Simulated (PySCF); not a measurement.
# AlH2SCl3 (SMILES [SH2]->[Al]([Cl])([Cl])[Cl]): CAM-B3LYP/cc-pVDZ

Aim: the vertical ionisation energy of AlH2SCl3 at CAM-B3LYP/cc-pVDZ, from 2 runs. The job is set up through a Python script.

Program for the calculation: PySCF 2.14.0.

**1. Starting point**

AlH2SCl3: 7 atoms, total charge 0, spin state singlet. As SMILES, `[SH2]->[Al]([Cl])([Cl])[Cl]`. Geometry: a GFN2-xTB relaxation, a rough one for these elements and not checked as a minimum.

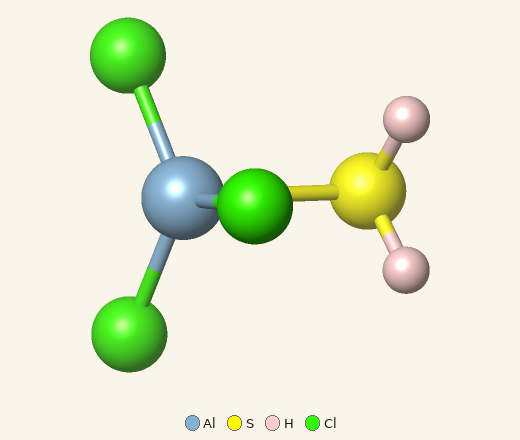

The structure, seen from a chosen angle (aluminium light blue, sulfur yellow, hydrogen pink, chlorine green).

**2. A single-point energy at CAM-B3LYP/cc-pVDZ**

Contents of input.xyz:

```xyz
7
AlCl3H2S
Al     0.139040    -0.238380    -1.093280
S      0.141810    -0.238100     1.643640
H      0.507200     1.041680     1.673850
H     -1.153690     0.066420     1.668570
Cl     2.166320    -0.190010    -1.327060
Cl    -0.888460     1.533050    -1.249200
Cl    -0.912220    -1.974660    -1.316520
```

Contents of run.py:

```python
from pyscf import gto, dft

system = gto.M(
    atom='input.xyz',
    basis='cc-pvdz',
    verbose=3,
    spin=0,
    charge=0,
    max_memory=1860,
)

ks = dft.RKS(system)
ks.xc = 'cam-b3lyp'
ks.conv_tol = 1e-10
ks.grids.level = 3
ks.kernel()
if not ks.converged:
    ks = ks.newton().run(ks.mo_coeff, ks.mo_occ)

e_tot = ks.e_tot
print('Final energy', e_tot)
```

The run is started by

```bash
$ OMP_NUM_THREADS=1 python run.py
```

The program printed:

```text
converged SCF energy = -2022.70422142862
Final energy -2022.7042214286246
```

Wall time 35 s (1 thread of Arm Neoverse V1, shared host); peak memory 0.51 GiB.

**3. The doublet cation**

Contents of run.py:

```python
from pyscf import gto, dft

molecule = gto.Mole()
molecule.atom = '''
Al   0.139040  -0.238380  -1.093280
S    0.141810  -0.238100   1.643640
H    0.507200   1.041680   1.673850
H   -1.153690   0.066420   1.668570
Cl   2.166320  -0.190010  -1.327060
Cl  -0.888460   1.533050  -1.249200
Cl  -0.912220  -1.974660  -1.316520
'''
molecule.charge = 1
molecule.basis = 'cc-pvdz'
molecule.max_memory = 1860
molecule.spin = 1
molecule.verbose = 3
molecule.build()

calc0 = dft.UKS(molecule)
calc0.xc = 'cam-b3lyp'
calc0.grids.level = 3
calc0.conv_tol = 1e-10
calc0.kernel()
if not calc0.converged:
    calc0 = calc0.newton().run(calc0.mo_coeff, calc0.mo_occ)

energy = calc0.e_tot
print(f'total energy: {energy:.8f} hartree')
```

The run is started by

```bash
$ OMP_NUM_THREADS=1 python run.py
```

The program printed:

```text
WARN: HOMO -0.335851595790251 >= LUMO -0.335851595790249

WARN: HOMO -0.507091815065763 >= LUMO -0.506121414181687

converged SCF energy = -2022.2979293606  <S^2> = 0.75868878  2S+1 = 2.00867
total energy: -2022.29792936 hartree
```

It took 92 s on 1 thread of Arm Neoverse V1, shared host; peak memory 0.52 GiB.

**4. Outcome**

Level: CAM-B3LYP/cc-pVDZ.

```
                                          quantity           value
                    singlet AlH2SCl3: total energy  -2022.70422 Eh
                   singlet AlH2SCl3: dipole moment          3.50 D
                     singlet AlH2SCl3: HOMO energy       -10.11 eV
                     singlet AlH2SCl3: LUMO energy         1.02 eV
                   singlet AlH2SCl3: HOMO–LUMO gap        11.13 eV
                      doublet cation: total energy  -2022.29793 Eh
doublet cation: HOMO energy (highest over α and β)       -15.00 eV
 doublet cation: LUMO energy (lowest over α and β)       -11.98 eV
                              doublet cation: ⟨S²⟩           0.759
vertical ionisation energy (to the doublet cation)       11.056 eV
```

The vertical ionisation energy comes to 11.06 eV (1067 kJ/mol). −ε(HOMO) before ionisation, 10.11 eV, is 0.94 eV below this ionisation energy. Mulliken charges (singlet AlH2SCl3) run from -0.21 on Cl6 to +0.37 on Al1. Mulliken charges (doublet cation) run from -0.01 on Cl6 to +0.32 on Al1; they depend strongly on the basis.
